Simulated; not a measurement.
Run report: NiGe$_{3}$, single-point calculation

System: NiGe$_{3}$ (Pm-3m, 4 atoms in the cell).
Method: DFT PBEsol, scalar-relativistic, plane waves, PAW, spin-polarised.

The structure was built on a prototype by a generator; it need not be a known phase. It belongs to a series of runs on one base structure; here: volume fm: 1.12 V/V0.

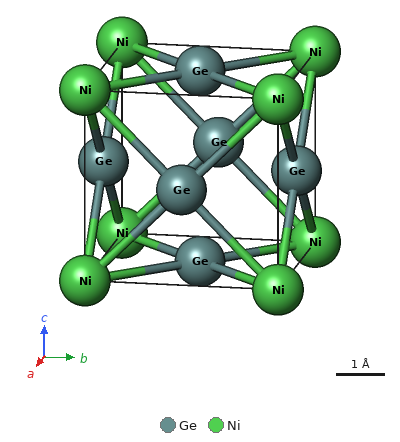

**Figure 1.** The input geometry (ball-and-stick view of the cell of the calculation, seen slightly off an axis). An atom can appear more than once, as a periodic image.

Input:
```yaml
crystal:
  lattice:
    - [4.1160801587, 0.0, 0.0]
    - [0.0, 4.1160801587, 0.0]
    - [0.0, 0.0, 4.1160801587]
  atoms:
    - { symbol: Ge, position: [0.0, 0.5, 0.5] }
    - { symbol: Ge, position: [0.5, 0.0, 0.5] }
    - { symbol: Ge, position: [0.5, 0.5, 0.0] }
    - { symbol: Ni, position: [0.0, 0.0, 0.0], spin: 2.5 }
basis:
  ecutwfc: 420
kpoints:
  mp_grid: { grid: [10, 10, 10] }
hamiltonian:
  xc: pbesol
scf:
  occupations: { method: gaussian, width: 0.1 }
  lower_state_search: "off"
output:
  forces: true
  stress: true
  eigenvalues: true
  populations: true
magnetization:
  spin_polarized: true
```

Run on 1 thread of Intel Xeon @ 2.50GHz (Skylake/Cascade Lake), 189 GiB of memory available, shared host.

Launch command:
```bash
dft run input.yaml --threads 1 --pin off --max-ram 2560MiB --backend cpu --events-out ev --progress --plain --runs-dir out
```

Log:
```
Engine: dft, x86_64-unknown-linux-gnu
Pseudopotentials: kind: paw
Pseudopotential: Ge, paw, valence charge 14, recommended cutoff 420 eV (normal), Ge.paw
Pseudopotential: Ni, paw, valence charge 18, recommended cutoff 420 eV (normal), Ni.paw
Functional definition: PBEsol
  exchange = pbesol_x
  correlation = pbesol_c
Crystal: 4 atoms, lattice volume = 69.735 Å³
Basis set: ecut = 420 eV, 1357 PW (Γ), exchange–correlation on 60×60×60 points (8 copies of the dense FFT grid, shifted against one another)
Bands: 38, of which v1, the nominal top of the filled ones, is band 30 counted from 1 (29 counted from 0)
Symmetry: 48 space group operations
Space group: Pm-3m (ITA 221), of the structure as read, at distance tolerance 4.1e-5 Å
Magnetic group: BNS 221.92 (UNI 1594), of the structure as read, at distance tolerance 4.1e-5 Å
k-points: 56 of 1000
Non-local potential: Ge, projectors of the file, l = 0: 2, l = 1: 2, l = 2: 3, l = 3: 1
Non-local potential: Ni, projectors of the file, l = 0: 3, l = 1: 2, l = 2: 3, l = 3: 1
PAW form: soft (Blöchl's): semilocal exchange-correlation on the pseudo side does not see the compensation charge
PAW frozen core: Ge, regenerated for the run's functional, and the local potential with it (the file was generated under x = pbe(κ = 0.804, μ = 0.2195149727645171), c = pbe(β = 0.06672455060314922))
PAW frozen core: Ni, regenerated for the run's functional, and the local potential with it (the file was generated under x = pbe(κ = 0.804, μ = 0.2195149727645171), c = pbe(β = 0.06672455060314922))
PAW one-centre angular grid: Ge, 590 points (default); XC on 64 Gauss nodes
PAW one-centre angular grid: Ni, 590 points (default); XC on 64 Gauss nodes
Initial density: superposition of atomic densities (chi_scale 0.1, normalization cell)
Starting moments: Σ|m| = 2.5 μB on 1 of 4 sites
Initial wavefunctions: pseudopotential atomic-orbital guess
Functional: x = pbesol(κ = 0.804, μ = 0.12345679012345678), c = pbesol(β = 0.046)
SCF iter   1: F=—  HF=-18565.096808 eV  |F-HF|=—  |Δ(HF+E_count)|=         —  Δρ=1.92e-1 (↑4.36e-2 ↓1.92e-1)  dr2=1.49e1  dr2_m=8.71e0  M=0.270 μB ∫|m|=0.355 μB  β_m=0.30  ethr=3.10e-3  ⟨swp⟩=5.1  Hψ=14069  notcnv=0
preconditioner: auto → Kerker (q_TF=auto, 2.661 Å⁻¹)  [metal: Δε(μ)=0.002 eV  Ē_g=19.676 eV  σ=0.100 eV  W_gap=0.01  n_scr=26 (ndim 8)  ℏωp=32.1 eV  f_vac=0.000  D(μ)=1.49/eV (n_scr^D=6)]
spin=Collinear: Kerker preconditioning applied to the charge; magnetization (m = ρ↑ − ρ↓) channel mixes plain (no charge-response kernel on spin).
SCF iter   2: F=—  HF=-18564.410919 eV  |F-HF|=—  |Δ(HF+E_count)|=   6.86e-1  Δρ=8.72e-2 (↑8.72e-2 ↓1.78e-2)  dr2=2.33e0  dr2_m=1.48e0  M=0.754 μB ∫|m|=0.989 μB  β_m=0.30  ethr=3.10e-3  ⟨swp⟩=3.0  Hψ=9646  notcnv=0  defer=202
SCF iter   3: F=—  HF=-18564.298332 eV  |F-HF|=—  |Δ(HF+E_count)|=   1.13e-1  Δρ=8.47e-2 (↑3.78e-2 ↓8.47e-2)  dr2=2.32e0  dr2_m=2.36e0  M=0.380 μB ∫|m|=0.491 μB  β_m=0.30  ethr=3.10e-3  ⟨swp⟩=2.0  Hψ=7811  notcnv=0  defer=201
SCF iter   4: F=—  HF=-18567.133226 eV  |F-HF|=—  |Δ(HF+E_count)|=    2.83e0  Δρ=2.19e-1 (↑1.20e-1 ↓2.19e-1)  dr2=7.42e1  dr2_m=1.61e0  M=2.091 μB ∫|m|=2.243 μB  β_m=1.00  ethr=3.10e-3  ⟨swp⟩=3.3  Hψ=6777  notcnv=0  defer=201
SCF iter   5: F=—  HF=-18563.744502 eV  |F-HF|=—  |Δ(HF+E_count)|=    3.39e0  Δρ=1.15e-1 (↑6.60e-2 ↓1.15e-1)  dr2=1.71e0  dr2_m=5.20e0  M=0.432 μB ∫|m|=0.573 μB  β_m=0.30  ethr=3.10e-3  ⟨swp⟩=2.9  Hψ=9589  notcnv=0  defer=171
SCF iter   6: F=—  HF=-18563.934074 eV  |F-HF|=—  |Δ(HF+E_count)|=   1.90e-1  Δρ=5.95e-2 (↑5.95e-2 ↓5.45e-2)  dr2=1.34e-2  dr2_m=2.08e0  M=0.515 μB ∫|m|=0.685 μB  β_m=0.30  ethr=2.85e-3  ⟨swp⟩=2.0  Hψ=5721  notcnv=0  defer=206
SCF iter   7: F=—  HF=-18564.088146 eV  |F-HF|=—  |Δ(HF+E_count)|=   1.54e-1  Δρ=4.60e-2 (↑4.47e-2 ↓4.60e-2)  dr2=5.70e-3  dr2_m=1.32e0  M=0.446 μB ∫|m|=0.583 μB  β_m=0.30  ethr=2.24e-5  ⟨swp⟩=2.0  Hψ=7447  notcnv=0  defer=211
SCF iter   8: F=—  HF=-18564.173352 eV  |F-HF|=—  |Δ(HF+E_count)|=   8.52e-2  Δρ=3.73e-2 (↑3.43e-2 ↓3.73e-2)  dr2=7.11e-3  dr2_m=8.20e-1  M=0.390 μB ∫|m|=0.509 μB  β_m=0.30  ethr=9.50e-6  ⟨swp⟩=2.0  Hψ=7441  notcnv=0  defer=211
Mixer restart at iter 8: flushing history
spin-set hold released at iteration 8 (site moments contracting): the magnetisation degrees of freedom join the quasi-Newton model from the next iteration; the mixer history was flushed
SCF iter   9: F=—  HF=-18564.223480 eV  |F-HF|=—  |Δ(HF+E_count)|=   5.01e-2  Δρ=2.91e-2 (↑2.79e-2 ↓2.91e-2)  dr2=2.49e-3  dr2_m=5.20e-1  M=0.342 μB ∫|m|=0.448 μB  β_m=0.53  ethr=9.50e-6  ⟨swp⟩=2.0  Hψ=5896  notcnv=0  defer=211
SCF iter  10: F=—  HF=-18564.313000 eV  |F-HF|=—  |Δ(HF+E_count)|=   8.95e-2  Δρ=1.58e-2 (↑1.18e-3 ↓1.58e-2)  dr2=1.27e-1  dr2_m=4.38e-2  M=0.135 μB ∫|m|=0.184 μB  β_m=0.46  ethr=4.15e-6  ⟨swp⟩=2.3  Hψ=8235  notcnv=0  defer=211
SCF iter  11: F=—  HF=-18564.306707 eV  |F-HF|=—  |Δ(HF+E_count)|=   6.29e-3  Δρ=3.67e-3 (↑3.67e-3 ↓1.26e-3)  dr2=9.87e-3  dr2_m=1.27e-3  M=0.083 μB ∫|m|=0.122 μB  β_m=0.73  ethr=4.15e-6  ⟨swp⟩=2.1  Hψ=8619  notcnv=0  defer=210
SCF iter  12: F=—  HF=-18564.311652 eV  |F-HF|=—  |Δ(HF+E_count)|=   4.95e-3  Δρ=2.82e-3 (↑2.82e-3 ↓9.54e-4)  dr2=7.15e-3  dr2_m=6.50e-4  M=0.043 μB ∫|m|=0.063 μB  β_m=0.87  ethr=4.15e-6  ⟨swp⟩=2.0  Hψ=7730  notcnv=0  defer=210
SCF iter  13: F=—  HF=-18564.312539 eV  |F-HF|=—  |Δ(HF+E_count)|=   8.86e-4  Δρ=1.13e-3 (↑1.13e-3 ↓9.47e-4)  dr2=2.47e-3  dr2_m=1.05e-5  M=0.004 μB ∫|m|=0.007 μB  β_m=0.74  ethr=4.15e-6  ⟨swp⟩=2.0  Hψ=4751  notcnv=0  defer=210
SCF iter  14: F=—  HF=-18564.312372 eV  |F-HF|=—  |Δ(HF+E_count)|=   1.66e-4  Δρ=1.80e-4 (↑1.80e-4 ↓1.23e-4)  dr2=3.65e-5  dr2_m=1.84e-6  M=0.001 μB ∫|m|=0.002 μB  β_m=0.87  ethr=4.11e-6  ⟨swp⟩=1.7  Hψ=4320  notcnv=0  defer=210
SCF iter  15: F=—  HF=-18564.312377 eV  |F-HF|=—  |Δ(HF+E_count)|=   5.21e-6  Δρ=8.68e-5 (↑1.75e-5 ↓8.68e-5)  dr2=4.58e-6  dr2_m=1.11e-6  M=0.001 μB ∫|m|=0.002 μB  β_m=0.86  ethr=6.09e-8  ⟨swp⟩=1.8  Hψ=5015  notcnv=0  defer=210
SCF iter  16: F=—  HF=-18564.312378 eV  |F-HF|=—  |Δ(HF+E_count)|=   6.46e-8  Δρ=2.24e-5 (↑2.24e-5 ↓1.30e-5)  dr2=8.37e-8  dr2_m=1.83e-7  M=0.000 μB ∫|m|=0.001 μB  β_m=0.73  ethr=1.67e-10  ⟨swp⟩=8.5  Hψ=20306  notcnv=0
iter 17 did not close the SCF: its close was put off for a magnetic moment that had not settled (scf_convergence_deferred on its scf_iter line)
SCF iter  17: F=-18564.312377 eV  HF=-18564.312378 eV  |F-HF|=6.11e-8  |Δ(HF+E_count)|=   8.11e-9  Δρ=7.97e-6 (↑7.97e-6 ↓3.86e-6)  dr2=8.04e-8  dr2_m=4.31e-9  M=0.000 μB ∫|m|=0.000 μB  β_m=0.86  ethr=1.40e-10  ⟨swp⟩=3.9  Hψ=11995  notcnv=0
iter 18 did not close the SCF: its close was put off for a magnetic moment that had not settled (scf_convergence_deferred on its scf_iter line)
SCF iter  18: F=-18564.312378 eV  HF=-18564.312378 eV  |F-HF|=8.39e-9  |Δ(HF+E_count)|=   1.12e-9  Δρ=2.63e-6 (↑1.21e-6 ↓2.63e-6)  dr2=8.87e-9  dr2_m=3.44e-10  M=-0.000 μB ∫|m|=0.000 μB  β_m=0.87  ethr=1.34e-10  ⟨swp⟩=2.0  Hψ=10962  notcnv=0
SCF iter  19: F=-18564.312378 eV  HF=-18564.312378 eV  |F-HF|=1.09e-11  |Δ(HF+E_count)|=  4.51e-10  Δρ=1.24e-7 (↑1.24e-7 ↓6.77e-8)  dr2=2.60e-11  dr2_m=1.18e-12  M=0.000 μB ∫|m|=0.000 μB  ethr=1.48e-11  ⟨swp⟩=1.5  Hψ=9806  notcnv=0
WARN: the starting moments were not kept: the SCF closed with an absolute magnetisation of 1.4e-6 μB, where they sum to 2.5 μB in size (1 site). That is at most 0.1 of that sum. Measured as dr2_m measures the in/out step, that magnetisation stands 1.3e-12 eV from none, at or under the dr2_threshold of 1.0e-7 eV: it is no larger than a step whose dr2_m would equal this threshold. The system may hold no moment; this SCF shows only that its start led to no more than that. To try another start: raise the starting moments (crystal.atoms[].spin, magnetization.per_species, magnetization.initial_magnetization, or on a non-collinear deck that types none of these the spinor_matrix: blocks that start its atoms; where the total moment is fixed, keep their sum and leave initial_magnetization as it is; typed ones take the place of any that the run laid by itself, positive ones on a crystal's lanthanoids without a Hubbard term where scf.initial_density.shell_occupations: [] is typed) or, if the notice of its spin-set hold's release reads "site moments contracting" or "site moments show no strong build", lengthen the hold (scf.mixing.spin_hold: { on: { confirm: 4 } }). Each may lead to a state that holds a moment. A second SCF, from the converged charge density, with the starting moments and any scf.initial_density.shell_occupations laid on it anew, would have followed, and was not run: the deck does not ask for one (magnetization.retry_lost_moments is false, the default). To let it run, set magnetization.retry_lost_moments: true and run the deck again, where that key's refused combinations let it; where memory then withholds it, that run's warning says so.
SCF 1 converged in 19 iterations: F = -18564.312378 eV  dr2 = 2.60e-11
  greatest PAW one-centre occupation: 1.002 electrons in one spin orbital (limit 2), on the Ni atom at site 3 (counted from 0), in its partial waves of l = 1
```

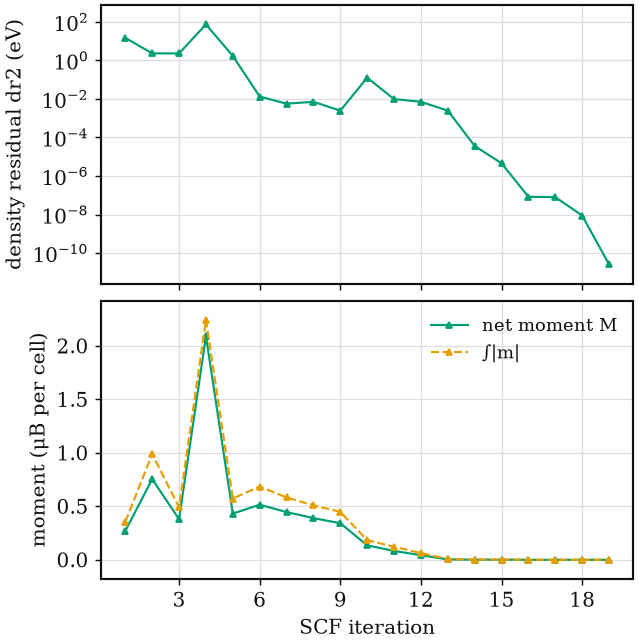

**Figure 2.** Convergence of the self-consistent field: density residual dr2 and magnetic moment against the SCF iteration. The residual falls unevenly and jumps up by a factor of two or more 2 times on the way down. The net moment goes from 0.3 to 0.0 μB per cell, with excursions between 0.0 and 2.1 on the way, and ∫|m| falls to zero.

```
SCF converged after 19 iterations
Magnetization: 0.0000 μB (30.0000 up, 30.0000 down)
Absolute magnetization: 0.0000 μB (∫|ρ↑−ρ↓|, with the PAW one-centre terms)
Spin contamination: 0.0000 ħ² per cell (⟨S²⟩ above its minimum at these occupations)
Per-site moments (μB) at R_I (Å): [(5.738463873569331e-8, 1.2005846292512206), (5.738463894447929e-8, 1.2005846292512206), (5.738463895826342e-8, 1.2005846292512206), (1.0082837822150187e-6, 1.2005846292512206)]
Free energy (F): -18564.312378 eV
Harris-Foulkes:  -18564.312378 eV  (|F-HF|=1.09e-11)
Internal energy: -18564.298157 eV  (E = F + TS)
E sigma→0 (E₀):  -18564.305267 eV
Entropy (-TS):   -0.014220 eV (-3.555 meV/atom)
Fermi energy:    11.573437 eV
--- Per-component energies (eV) ---
  E_band       = -706.629472
  E_kinetic    = 613.012630
  E_local      = -10492.885404  (includes V_loc(G=0)·N_el)
  E_nonlocal   = 1897.403715
  E_hartree    = 4518.226053
  E_xc         = -306.850212
  E_vxc        = -299.752186  (∫ρ·V_xc dr)
  E_paw        = -7530.996802  (= ΣΔE_a)
  E_vpaw       = -1460.861752  (= ΣTr[D̂ρ^β])
  E_aug_tail   = 0.001184  (compensation charges beyond the density's cutoff)
  E_ewald      = -7265.160417
  E_core_change = 2.951098  (= ΣΔE_core)
  E_smearing   = -0.014220  (= −TS)
  E_closure    = 0.000000  (closes the sum)
  Σ components = -18564.312378   (vs F -18564.312378, Δ=0.00e0)
--- Forces (eV/Å), atoms counted from 1 ---
  atom   1  Ge     0.00000000    -0.00000000     0.00000000
  atom   2  Ge     0.00000000    -0.00000000     0.00000000
  atom   3  Ge     0.00000000    -0.00000000    -0.00000000
  atom   4  Ni     0.00000000     0.00000000    -0.00000000
  max |Σ_I F_I| component: 1.01e-28 eV/Å
--- Stress (GPa, compression-positive) ---
       -8.453221       0.000000       0.000000
        0.000000      -8.453221       0.000000
        0.000000       0.000000      -8.453221
  P = ⅓ Tr σ = -8.4532 GPa (-84.532 kbar)
--- Band table (eV; the first three rows and the last of 112) ---
  k-point 0 ↑: bands = ["-90.6369", "-51.2076", "-51.2076", "-51.2076", "-13.1503", "-13.1503", "-13.1503", "-13.1454", "-13.0704", "-13.0704", "-13.0246", "-13.0246", "-13.0226", "-13.0226", "-13.0226", "-12.9701", "-12.9701", "-12.9701", "-12.9660", "-1.1354", "6.2009", "6.2009", "8.0525", "8.0525", "8.0525", "10.3392", "10.3392", "10.3392", "10.8283", "10.8283", "11.8955", "14.8627", "14.8627", "14.8627", "16.9811", "16.9811", "16.9811", "20.0575"]
  k-point 1 ↑: bands = ["-90.6369", "-51.2076", "-51.2076", "-51.2076", "-13.1498", "-13.1462", "-13.1462", "-13.1425", "-13.0700", "-13.0680", "-13.0268", "-13.0245", "-13.0231", "-13.0227", "-13.0227", "-12.9746", "-12.9746", "-12.9701", "-12.9681", "-1.0519", "5.5234", "6.2599", "8.1107", "8.1107", "8.5468", "10.3418", "10.3478", "10.3478", "10.7217", "10.8842", "12.2771", "14.6446", "14.6934", "14.6934", "16.3857", "16.6666", "16.6666", "20.1070"]
  k-point 2 ↑: bands = ["-90.6369", "-51.2076", "-51.2076", "-51.2076", "-13.1484", "-13.1346", "-13.1342", "-13.1342", "-13.0690", "-13.0612", "-13.0332", "-13.0245", "-13.0244", "-13.0233", "-13.0233", "-12.9875", "-12.9875", "-12.9739", "-12.9701", "-0.8037", "4.3622", "6.4298", "8.2705", "8.2705", "9.2275", "10.3487", "10.3920", "10.3920", "10.4135", "10.9791", "13.4179", "14.0479", "14.0479", "14.2187", "15.2314", "16.4995", "16.4995", "20.2512"]
  k-point 55 ↓: bands = ["-90.6369", "-51.2077", "-51.2077", "-51.2077", "-13.1113", "-13.1113", "-13.1113", "-13.0895", "-13.0895", "-13.0895", "-13.0781", "-13.0354", "-13.0354", "-13.0354", "-13.0067", "-13.0067", "-12.9736", "-12.9736", "-12.9736", "3.6935", "3.6935", "3.6935", "5.6753", "7.1298", "7.1298", "7.1298", "10.5637", "10.5637", "10.6054", "10.8541", "10.8541", "10.8541", "19.2017", "19.2017", "19.5385", "19.5385", "19.5385", "24.5597"]
--- Löwdin populations: 4 sites ---
  site symbol       q [e]    m [muB]
     0     Ge     14.0910     0.0000
     1     Ge     14.0910     0.0000
     2     Ge     14.0910     0.0000
     3     Ni     17.4956     0.0000
  spilling = 0.003858 (of n_electrons = 60.000000)
```

File populations.tsv:
```
# site	symbol	l	j	q_up	q_dn
# orbitals = lowdin
# n_electrons = 60.000000
# spilling = 0.003858
0	Ge	0_4S	-	0.840293	0.840293
0	Ge	1_4P	-	1.206043	1.206043
0	Ge	2_3D	-	4.999161	4.999161
1	Ge	0_4S	-	0.840293	0.840293
1	Ge	1_4P	-	1.206043	1.206043
1	Ge	2_3D	-	4.999161	4.999161
2	Ge	0_4S	-	0.840293	0.840293
2	Ge	1_4P	-	1.206043	1.206043
2	Ge	2_3D	-	4.999161	4.999161
3	Ni	0_3S	-	0.997800	0.997800
3	Ni	0_4S	-	0.278143	0.278143
3	Ni	1_3P	-	2.998463	2.998463
3	Ni	2_3D	-	4.473374	4.473374
```

Summary:

| quantity | value |
| --- | --- |
| outcome | converged |
| space group (tolerance 0.01 Å) | Pm-3m (221) |
| electrons treated | 60 |
| free energy | −18564.3124 eV |
| Fermi energy | 11.573 eV |
| gap on the k-point mesh | none (metallic) |
| net moment of the cell | 0.00 μB |
| integrated absolute moment | 0.00 μB |
| pressure | −8.45 GPa |
| largest force (length of the vector) | under 0.001 eV/Å |
| wall time | 66 s |
| peak memory | 0.51 GiB |

Notes:

The program warns: some starting moments were not kept. The cell is under a tension of 8.5 GPa at this level, so it is not at its equilibrium volume.
